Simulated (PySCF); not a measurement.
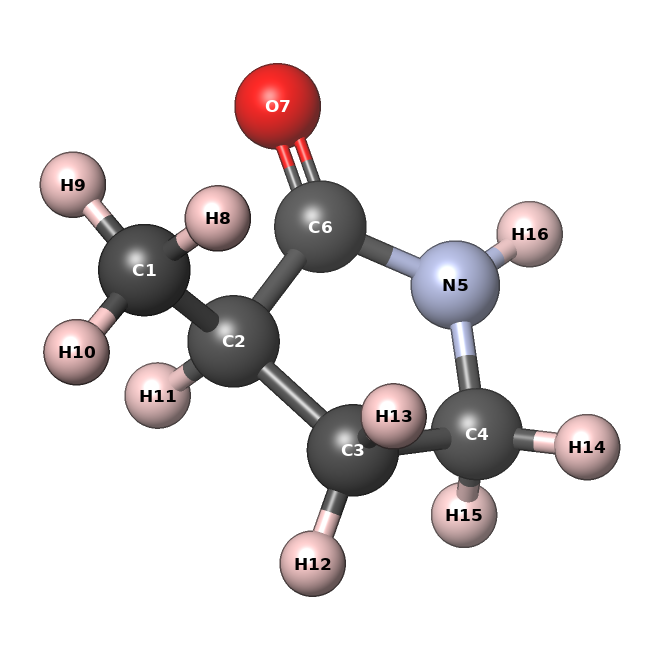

The geometry was computed by an optimisation with GFN2-xTB. No frequency run is at hand to confirm it as a minimum. Level of theory: B3LYP/pcJ-1 indirect spin-spin coupling, non-relativistic, gas phase (PySCF 2.14.0). Isotopes: 13C, 1H, 15N, 17O.

Give the spin–spin coupling constants of these pairs, with the number of bonds between them: C4/N5, N5/H16, N5/C6, C2/N5, C3/N5, N5/H14, N5/H12.

```tsv
pair	bonds apart	J (Hz)
C4, N5	1	−13.0
N5, H16	1	−97.1
N5, C6	1	−17.0
C2, N5	2	−13.1
C3, N5	2	−0.7
N5, H14	2	−0.8
N5, H12	3	−2.6
```

Time and hardware: the B3LYP/pcJ-1 indirect spin-spin coupling run behind this (16 atoms in its input) took 84 s (wall time) on one thread (processor not recorded).
